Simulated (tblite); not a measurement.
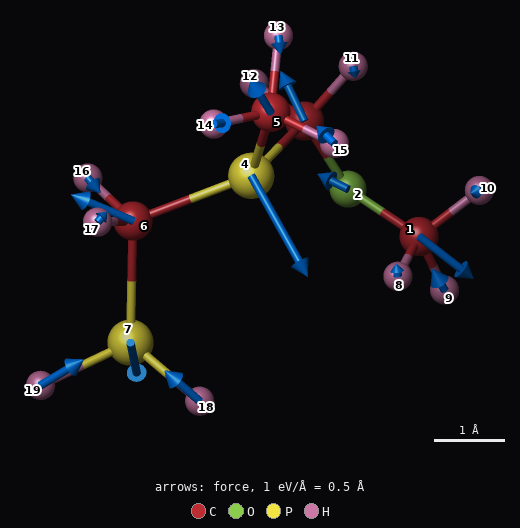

Starting geometry of C4H12OP2 with the computed forces as blue arrows. A ball-and-stick model, seen from a free direction.

Theory: GFN2-xTB geometry optimisation, gas phase (tblite 0.8.0). 

### Is this structure relaxed? If not, where do the atoms go?

It isn't relaxed: the largest force vector, on a P atom, is 3.39 eV/Å. The final displacements have little in common with the starting forces (cosine between the two patterns 0.16). The largest move after the best rigid fit is that of an H atom, 1.44 Å. Largest moves by element: H 1.44 Å, P 0.97 Å, C 0.59 Å, O 0.56 Å. Among the contacts that change: O–P 4.051 → 2.654 Å, H–P 1.472 → 1.404 Å, H–P 1.446 → 1.396 Å, C–H 1.124 → 1.088 Å. Bond angles that change, for instance: C–P–C 115.8° → 95.7°, C–P–H 112.1° → 95.0°, C–P–C 114.4° → 97.5°. The energy falls by 2.156 eV in 145 geometry steps. The run took 1.9 s on 1 thread of Arm Neoverse N1 (shared host).
